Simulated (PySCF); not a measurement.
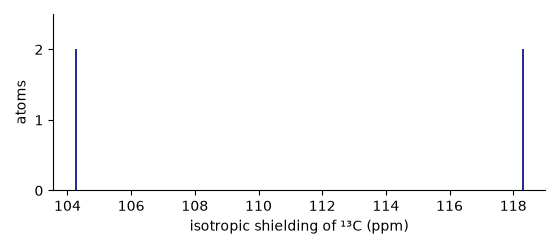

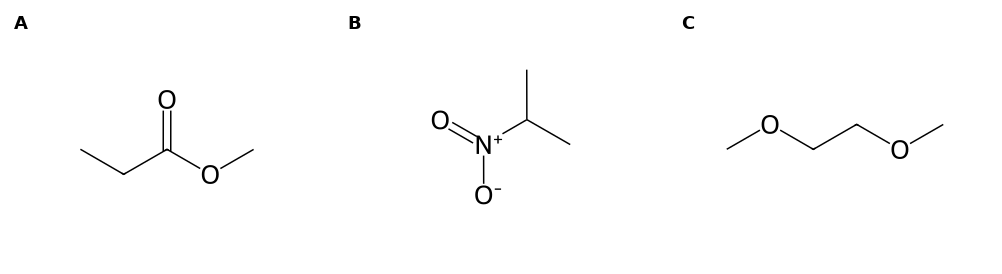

The sticks are computed shieldings of one of the molecules, for one fixed geometry (PBE0-D3(BJ)/def2-SVP) without averaging over rotations. Low shielding means a high chemical shift. Method: GIAO B97-D/pcSseg-1 NMR shielding, non-relativistic, gas phase (PySCF 2.14.0).

Match the spectrum to a structure.

C, `COCCOC`. Its 4 C atoms give lines at 104.3 (2 atoms), 118.3 (2 atoms) ppm.

Run times: 3 timed runs behind this (B97-D/pcSseg-1 NMR shielding; inputs of 13 to 16 atoms) needed 14 to 16 s of wall time each, on one thread of Arm Neoverse V2. The hosts were shared, so the times are rough.
